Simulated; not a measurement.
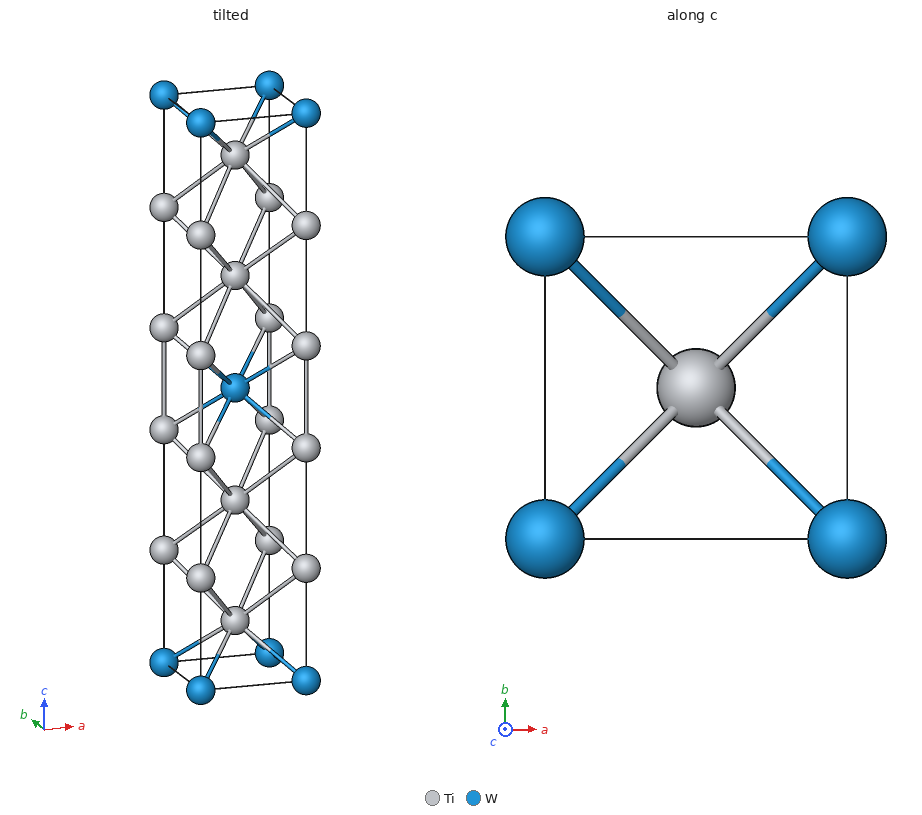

Crystal structure, ball-and-stick style, seen slightly off an axis and along the c axis. Thin lines show the conventional unit cell, with boundary atoms drawn in all their periodic places. Cell: a = 3.18 Å, b = 3.18 Å, c = 16.77 Å, α = 90.00°, β = 90.00°, γ = 90.00°.

The initial geometry was a structure type filled with these elements by a generator (whether the compound takes this form wasn't checked). Earlier steps of the study, as a rule a relaxation of our own, may have changed the cell and positions, so they can lie some per cent off the listed ones. The program was used for an electronic-structure calculation on it.

**Explain the picture.**

The material is Ti4W. The lattice is body-centred tetragonal and the space group I4/mmm (No. 139). The cell comprises 2 formula units: 8 Ti, 2 W. Neighbours within bonding distance: Ti 8 to 9 (mean 8.5) and W 8. Not all metal-metal contacts are counted.

Method used: DFT PBEsol, scalar-relativistic, plane waves, PAW. It ran with a 420 eV plane-wave basis, k-points about 0.17 Å⁻¹ apart, Gaussian smearing of 0.1 eV, no spin polarisation.

**What is the band gap, if any?**

A metal: bands cross the Fermi level.

**List the Bader charges.**

Ti +0.06 to +0.65 e; W -1.42 e.

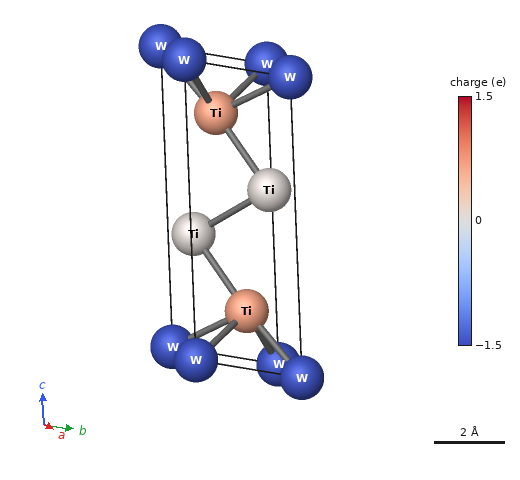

The atoms coloured by those charges. The run's cell of 5 atoms is drawn in a reduced setting, so axes and origin can differ from the first picture.

**Does this geometry sit at a stationary point of the energy?**

No. The largest force is 0.15 eV/Å, on Ti. The pressure is -5.2 GPa, so the cell would contract.

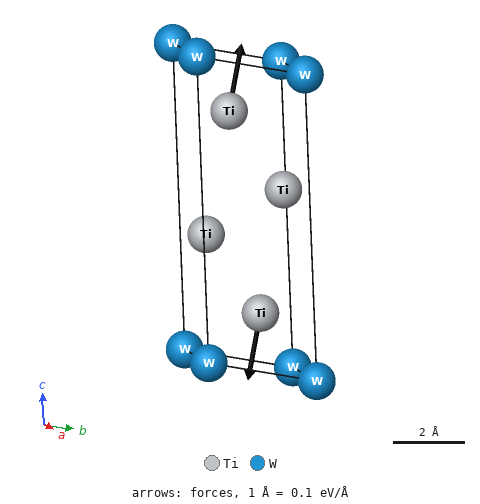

The forces as arrows. The run's cell of 5 atoms is drawn in a reduced setting, so axes and origin can differ from the first picture.

Time and hardware: the PBEsol single point behind this (5 atoms in its input) took 4.9 min on one thread of AMD EPYC 7R43 (Zen 3), with a peak memory of 1.6 GiB. Command: `dft run input.yaml --threads 1 --pin off --max-ram 3072MiB --backend cpu --events-out ev --progress --plain --runs-dir out`. The host was shared with other jobs. The program was a development build.
